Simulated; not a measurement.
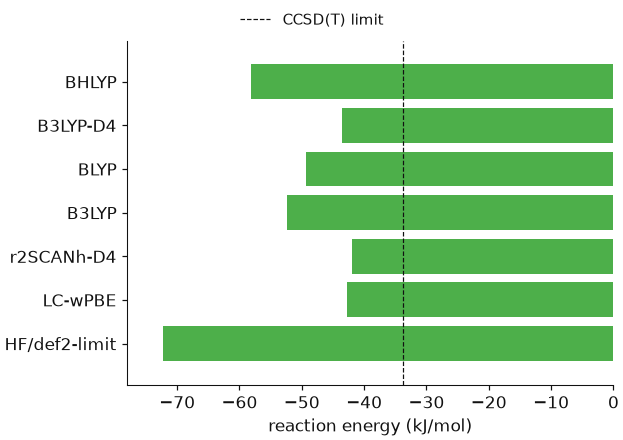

Electronic reaction energy of C₂H₇GeN (C[N](C)[GeH]) [singlet] + HBr (Br) → GeHBr ([GeH][Br]) [singlet] + C₂H₇N (CNC) (SMILES in brackets) at several levels (functionals in def2-TZVPP unless a basis is named), isolated molecules at PBE0-D4 triple-zeta geometries, minima by their frequencies, no zero-point or thermal terms. The line is frozen-core CCSD(T) at the basis limit (MP2 extrapolated from triple and quadruple zeta, plus CCSD(T) less MP2 in a smaller set). No dispersion term is added to BHLYP, BLYP, B3LYP and LC-wPBE. The limit lies 4.1 kJ/mol from CCSD(T)/def2-TZVPP, so the line itself is uncertain by a part of that.

Question: What range do the values span, the line included?

Answer: From −72.2 kJ/mol (HF/def2-limit) to −33.8 kJ/mol (CCSD(T) limit).

Question: Which level comes closest to the line (CCSD(T) limit), and which misses most?

Answer: Closest r2SCANh-D4 (−41.9 kJ/mol), against −33.8 kJ/mol; farthest HF/def2-limit (−72.2 kJ/mol).

Known limits of this run: no scalar relativity up to krypton; outer-core shells are correlated without core-valence functions, which makes the correlated values less sure.
